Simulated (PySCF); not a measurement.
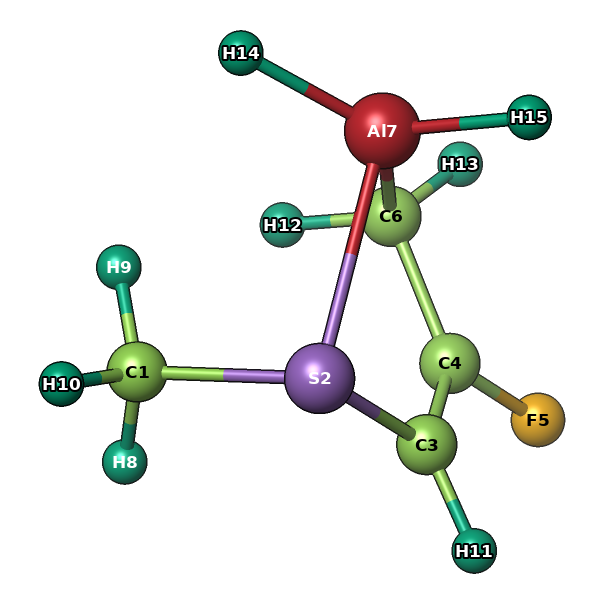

The geometry was computed by an optimisation with GFN2-xTB. No frequency run is at hand to confirm it as a minimum. Properties computed with B3LYP/pcJ-1 indirect spin-spin coupling, non-relativistic, gas phase (PySCF 2.14.0). Isotopes: 27Al, 13C, 19F, 1H, 33S.

Give the spin–spin coupling constants of these pairs, with the number of bonds between them: C4/F5, C3/F5, F5/C6, S2/F5, F5/H13, F5/Al7, F5/H11, F5/H12.

| pair | bonds apart | J (Hz) |
| --- | --- | --- |
| C4, F5 | 1 | −376.8 |
| C3, F5 | 2 | 42.8 |
| F5, C6 | 2 | −1.7 |
| S2, F5 | 3 | −5.5 |
| F5, H13 | 3 | 25.5 |
| F5, Al7 | 3 | 18.3 |
| F5, H11 | 3 | 7.0 |
| F5, H12 | 3 | −5.5 |

Density functionals are unreliable for couplings to fluorine, so those rows may be far off.

The geometry is semi-empirical. Around Al such bond lengths and angles can be off by a tenth of an ångström or more and by several degrees, and values that hang on the shape move with them.

Timing: the B3LYP/pcJ-1 indirect spin-spin coupling run behind this (15 atoms in its input) needed 2.3 min on one thread of Arm Neoverse N1, with a peak memory of 1.1 GiB. The host was shared with other jobs, which can slow a run.
